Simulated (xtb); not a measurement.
# Energy and gradient calculation of C₄H₉Si

System: C₄H₉Si, multiplicity 2, SMILES [SiH3]C1[CH]CC1.
Method: GFN2-xTB (xtb 6.7.1).

The geometry comes from this level: GFN2-xTB.

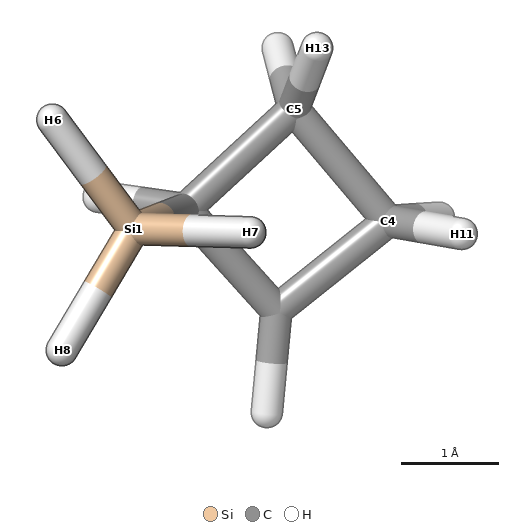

Figure 1. The structure (stick view, seen at a tilt; atoms are numbered from 1 in the order of the input).

Input (mol.xyz)
```
14
C4H9Si
Si    -1.31968000     0.94214000     1.05201000
C     -0.11477000     0.62077000    -0.40962000
C     -0.38012000    -0.66985000    -1.06063000
C      0.85782000    -1.30563000    -0.54795000
C      1.26503000     0.07133000     0.00886000
H     -0.93797000     2.17813000     1.74062000
H     -1.22961000    -0.18844000     1.97521000
H     -2.67020000     1.05984000     0.50373000
H     -0.09949000     1.50447000    -1.05589000
H     -1.18631000    -1.03514000    -1.66447000
H      0.70910000    -2.07517000     0.21927000
H      1.52929000    -1.72680000    -1.30361000
H      1.48449000     0.09822000     1.07485000
H      2.09242000     0.52614000    -0.53239000
```

Launch command:
```bash
xtb mol.xyz -u 1 --gfn2 --json --grad -P 1 > mol.out 2> xtb.err
```

Output
```
* xtb version 6.7.1
   ID    Z sym.   atoms
    1   14 Si     1
    2    6 C      2-5
    3    1 H      6-14

           -------------------------------------------------
          |                Calculation Setup                |
           -------------------------------------------------

          program call               : xtb mol.xyz -u 1 --gfn2 --json --grad -P 1
          coordinate file            : mol.xyz
          omp threads                :                     1

           -------------------------------------------------
          |                 G F N 2 - x T B                 |
           -------------------------------------------------

      * Hamiltonian:
        H0-scaling (s, p, d)           1.850000    2.230000    2.230000
        zeta-weighting                 0.500000
      * Dispersion:
        s8                             2.700000
        a1                             0.520000
        a2                             5.000000
        s9                             5.000000
      * Repulsion:
        kExp                           1.500000    1.000000
        rExp                           1.000000
      * Coulomb:
        alpha                          2.000000
        third order                    shell-resolved
        anisotropic                    true
        a3                             3.000000
        a5                             4.000000
        cn-shift                       1.200000
        cn-exp                         4.000000
        max-rad                        5.000000

          ...................................................
          :                      SETUP                      :
          :.................................................:
          :  # basis functions                  35          :
          :  # atomic orbitals                  34          :
          :  # shells                           20          :
          :  # electrons                        29          :
          :  max. iterations                   250          :
          :  Hamiltonian                  GFN2-xTB          :
          :  restarted?                      false          :
          :  GBSA solvation                  false          :
          :  PC potential                    false          :
          :  electronic temp.          300.0000000     K    :
          :  accuracy                    1.0000000          :
          :  -> integral cutoff          0.2500000E+02      :
          :  -> integral neglect         0.1000000E-07      :
          :  -> SCF convergence          0.1000000E-05 Eh   :
          :  -> wf. convergence          0.1000000E-03 e    :
          :  Broyden damping             0.4000000          :
          :  net charge                          0          :
          :  unpaired electrons                  1          :
          ...................................................

 iter      E             dE          RMSdq      gap      omega  full diag
   1    -14.8968957 -0.148969E+02  0.447E+00    3.58       0.0  T
   2    -14.9801177 -0.832220E-01  0.191E+00    2.34       1.0  T
   3    -14.9810758 -0.958081E-03  0.167E+00    3.10       1.0  T
   4    -14.9837069 -0.263107E-02  0.827E-01    2.85       1.0  T
   5    -14.9835349  0.171932E-03  0.417E-01    2.94       1.0  T
   6    -14.9838110 -0.276117E-03  0.951E-02    2.82       1.0  T
   7    -14.9838130 -0.197654E-05  0.287E-02    2.83       1.0  T
   8    -14.9838159 -0.285632E-05  0.107E-02    2.82       2.5  T
   9    -14.9838161 -0.278909E-06  0.320E-03    2.82       8.4  T
  10    -14.9838162 -0.273736E-07  0.105E-03    2.82      25.5  T
  11    -14.9838162 -0.419061E-08  0.630E-04    2.82      42.4  T
  12    -14.9838162 -0.131989E-08  0.126E-04    2.82     212.0  T

   *** convergence criteria satisfied after 12 iterations ***

         #    Occupation            Energy/Eh            Energy/eV
      -------------------------------------------------------------
         1        2.0000           -0.7218159             -19.6416
       ...           ...                  ...                  ...
         9        2.0000           -0.4471685             -12.1681
        10        2.0000           -0.4341470             -11.8137
        11        2.0000           -0.4292125             -11.6795
        12        2.0000           -0.4218006             -11.4778
        13        2.0000           -0.4139681             -11.2646
        14        2.0000           -0.3972908             -10.8108
        15        1.0000           -0.2803671              -7.6292 (HOMO)
        16                         -0.1768759              -4.8130 (LUMO)
        17                         -0.1741469              -4.7388
        18                         -0.1692076              -4.6044
        19                         -0.0886050              -2.4111
        20                         -0.0732409              -1.9930
       ...                                ...                  ...
        34                          0.7055254              19.1983
      -------------------------------------------------------------
                  HL-Gap            0.1034912 Eh            2.8161 eV
             Fermi-level           -0.2837252 Eh           -7.7206 eV

 SCC (total)                   0 d,  0 h,  0 min,  0.006 sec
 SCC setup                      ...        0 min,  0.000 sec (  1.191%)
 Dispersion                     ...        0 min,  0.000 sec (  0.800%)
 classical contributions        ...        0 min,  0.000 sec (  0.289%)
 integral evaluation            ...        0 min,  0.001 sec ( 14.460%)
 iterations                     ...        0 min,  0.003 sec ( 50.282%)
 molecular gradient             ...        0 min,  0.002 sec ( 31.065%)
 printout                       ...        0 min,  0.000 sec (  1.755%)

         :::::::::::::::::::::::::::::::::::::::::::::::::::::
         ::                     SUMMARY                     ::
         :::::::::::::::::::::::::::::::::::::::::::::::::::::
         :: total energy             -14.780694138183 Eh    ::
         :: gradient norm              0.000784952669 Eh/a0 ::
         :: HOMO-LUMO gap              2.816138469450 eV    ::
         ::.................................................::
         :: SCC energy               -14.983802617106 Eh    ::
         :: -> isotropic ES            0.013782091707 Eh    ::
         :: -> anisotropic ES          0.005333327405 Eh    ::
         :: -> anisotropic XC          0.008691487497 Eh    ::
         :: -> dispersion             -0.008881747244 Eh    ::
         :: repulsion energy           0.203108478924 Eh    ::
         :: add. restraining           0.000000000000 Eh    ::
         :: total charge              -0.000000000000 e     ::
         :::::::::::::::::::::::::::::::::::::::::::::::::::::

           -------------------------------------------------
          |                Property Printout                |
           -------------------------------------------------

    * Orbital Energies and Occupations

         #    Occupation            Energy/Eh            Energy/eV
      -------------------------------------------------------------
         1        2.0000           -0.7218159             -19.6416
       ...           ...                  ...                  ...
         3        2.0000           -0.5732584             -15.5992
         4        2.0000           -0.5705634             -15.5258
         5        2.0000           -0.5223611             -14.2142
         6        2.0000           -0.5115253             -13.9193
         7        2.0000           -0.4991309             -13.5820
         8        2.0000           -0.4649421             -12.6517
         9        2.0000           -0.4471685             -12.1681
        10        2.0000           -0.4341470             -11.8137
        11        2.0000           -0.4292125             -11.6795
        12        2.0000           -0.4218006             -11.4778
        13        2.0000           -0.4139681             -11.2646
        14        2.0000           -0.3972908             -10.8108
        15        1.0000           -0.2803671              -7.6292 (HOMO)
        16                         -0.1768759              -4.8130 (LUMO)
        17                         -0.1741469              -4.7388
        18                         -0.1692076              -4.6044
        19                         -0.0886050              -2.4111
        20                         -0.0732409              -1.9930
        21                          0.0623232               1.6959
        22                          0.0814965               2.2176
        23                          0.1249995               3.4014
        24                          0.1465614               3.9881
        25                          0.1722429               4.6870
        26                          0.1822483               4.9592
       ...                                ...                  ...
        34                          0.7055254              19.1983
      -------------------------------------------------------------
                  HL-Gap            0.1034912 Eh            2.8161 eV
             Fermi-level           -0.2837252 Eh           -7.7206 eV

     #   Z          covCN         q      C6AA      α(0)
     1  14 Si       3.658     0.445    98.803    19.053
     2   6 C        3.938    -0.103    22.398     6.725
     3   6 C        3.204    -0.086    29.519     8.851
     4   6 C        3.990    -0.049    21.370     6.568
     5   6 C        4.101    -0.056    21.487     6.584
     6   1 H        0.918    -0.095     5.407     3.637
     7   1 H        0.919    -0.091     5.271     3.591
     8   1 H        0.919    -0.096     5.416     3.640
     9   1 H        0.924     0.017     2.780     2.607
    10   1 H        0.926     0.009     2.914     2.669
    11   1 H        0.924     0.029     2.598     2.521
    12   1 H        0.924     0.032     2.559     2.502
    13   1 H        0.925     0.017     2.780     2.607
    14   1 H        0.925     0.027     2.625     2.534

 Mol. C6AA /au·bohr⁶  :       2106.793870
 Mol. C8AA /au·bohr⁸  :      60029.279942
 Mol. α(0) /au        :         74.087837

Wiberg/Mayer (AO) data.
largest (>0.10) Wiberg bond orders for each atom

 ---------------------------------------------------------------------------
     #   Z sym  total        # sym  WBO       # sym  WBO       # sym  WBO
 ---------------------------------------------------------------------------
     1  14 Si   3.614 --     7 H    0.897     8 H    0.894     6 H    0.892
                             2 C    0.795     3 C    0.112
     2   6 C    3.978 --     3 C    1.134     5 C    1.001     9 H    0.955
                             1 Si   0.795
     3   6 C    3.405 --     2 C    1.134     4 C    1.064    10 H    0.975
                             1 Si   0.112
     4   6 C    3.993 --     3 C    1.064     5 C    1.002    12 H    0.954
                            11 H    0.951
     5   6 C    3.993 --     4 C    1.002     2 C    1.001    13 H    0.985
                            14 H    0.980
     6   1 H    0.991 --     1 Si   0.892
     7   1 H    0.992 --     1 Si   0.897
     8   1 H    0.991 --     1 Si   0.894
     9   1 H    0.999 --     2 C    0.955
    10   1 H    1.000 --     3 C    0.975
    11   1 H    0.998 --     4 C    0.951
    12   1 H    0.998 --     4 C    0.954
    13   1 H    1.000 --     5 C    0.985
    14   1 H    0.999 --     5 C    0.980
 ---------------------------------------------------------------------------

Topologies differ in total number of bonds
Writing topology from bond orders to xtbtopo.mol

molecular dipole:
                 x           y           z       tot (Debye)
 q only:       -0.110       0.185       0.321
   full:        0.113       0.065       0.081       0.390
molecular quadrupole (traceless):
                xx          xy          yy          xz          yz          zz
 q only:        0.386      -0.862       0.146      -0.927       0.178      -0.531
  q+dip:       -0.075       0.262       0.631       0.665      -1.110      -0.556
   full:        0.203      -0.154       0.229      -0.209      -0.762      -0.432

           -------------------------------------------------
          | TOTAL ENERGY              -14.780694138183 Eh   |
          | GRADIENT NORM               0.000784952669 Eh/α |
          | HOMO-LUMO GAP               2.816138469450 eV   |
           -------------------------------------------------

------------------------------------------------------------------------
------------------------------------------------------------------------
 total:
 *  cpu-time:     0 d,  0 h,  0 min,  0.015 sec
 * ratio c/w:     0.999 speedup
 SCF:
 *  cpu-time:     0 d,  0 h,  0 min,  0.007 sec
 * ratio c/w:     1.000 speedup
```

Standard error
```
normal termination of xtb
```

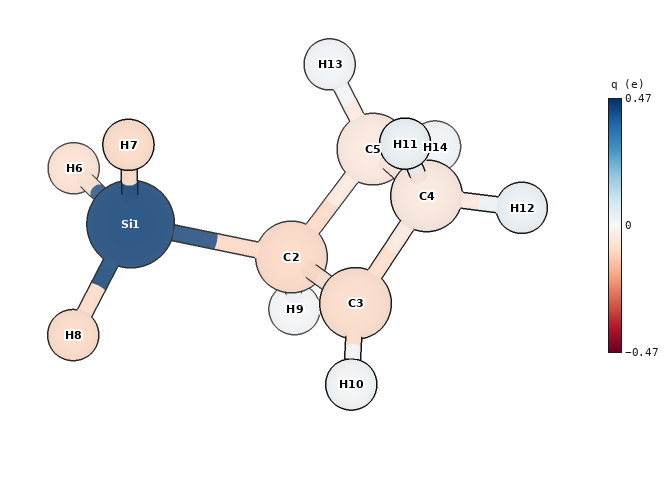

Figure 2. Mulliken charges, as the colour of each atom (ball-and-stick view, seen at a tilt; atoms are numbered from 1 in the order of the input). By element: Si +0.45, C −0.10 to −0.05 and H −0.10 to +0.03 e.

Summary

| quantity | value |
| --- | --- |
| outcome | converged |
| electrons treated | 29 |
| total energy | −14.780694 hartree |
| dispersion energy | −0.008882 hartree |
| basis functions | 35 |
| largest force | 0.026 eV/Å |
| dipole moment | 0.39 D |
| hardware | 1 thread of Intel Xeon (Sapphire Rapids), 16 GiB of memory available, shared host |
| peak memory | 0.071 GiB |
